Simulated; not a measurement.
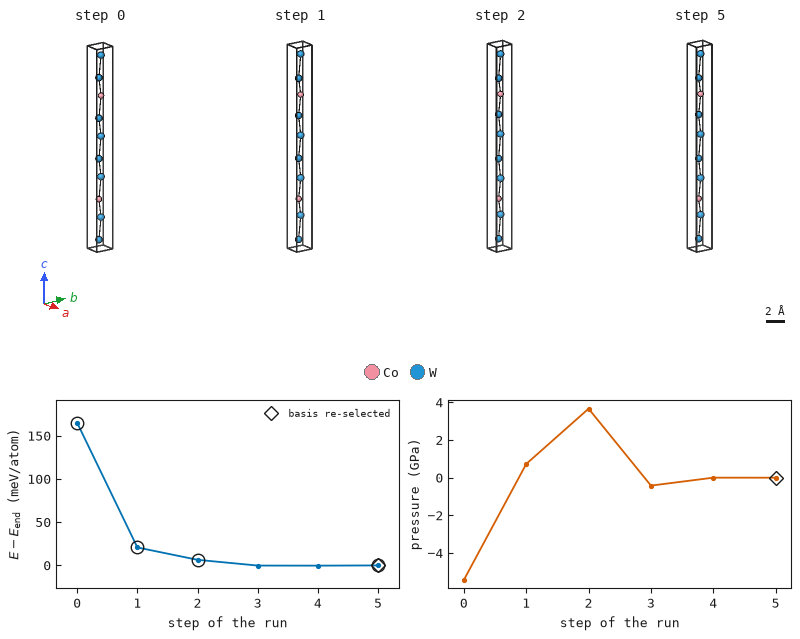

Frames of a relaxation of crystalline CoW4 (a generated structure, set up in P6_3/mmc) (coarse preliminary run), marked on the history of the run. The picture is a ball-and-stick view of the cell of the calculation, seen slightly off an axis.

These are results of DFT PBE, scalar-relativistic, plane waves, PAW, not measurements. (plane-wave cutoff 420 eV; k-point mesh 6 × 6 × 1; occupations gaussian; smearing width 0.1 eV; collinear spin; cell and atoms relaxed; force threshold 0.04 eV/Å; at most 70 steps)

Q: Describe the path.

A: After 4 accepted moves (5 points after the start) the energy has fallen by 165 meV per atom. Largest force component: 2.4 eV/Å at the start, 0.0011 eV/Å at the end. The pressure goes from −5.42 to 0.01 GPa. The SCF was repeated once at an unchanged geometry on a basis and grid sized afresh for the cell, which shifted the energy by 0.3 meV per atom at most. The largest moves relative to the cell, 0.24 Å, are those of W atoms. Co stays in place. Cell: a = b 2.835 → 2.767 Å (−2.4 %), c 22.928 → 23.180 Å (+1.1 %). Volume −3.7 %. Near-neighbour distances that change, for instance: Co–W 2.817 → 2.623 Å, W–W 2.817 → 2.958 Å, W–W 2.835 → 2.767 Å, Co–Co 2.835 → 2.767 Å. The space group stays P6_3/mmc (No. 194). The program noted that the starting moments weren't kept. Energy changes below include the shifts from bases selected anew. From step 0 to 1: W atoms move most (0.20 Å), volume −3.8 %, energy −144 meV per atom. From step 1 to 2: W atoms move most (0.08 Å), volume −1.1 %, energy −14.3 meV per atom. From step 2 to 5: W atoms move most (0.04 Å), volume +1.2 %, energy −6.5 meV per atom.

The PBE cell relaxation behind this (10 atoms in its input) needed 4.8 min (wall time) on 4 threads of Intel Xeon at 2.5 GHz (Skylake/Cascade Lake), with a peak memory of 0.74 GiB. Command: `dft run input.yaml --threads 4 --pin off --max-ram 8192MiB --backend cpu --events-out ev --progress --plain --runs-dir out`. The host was shared, and the program was a development build.
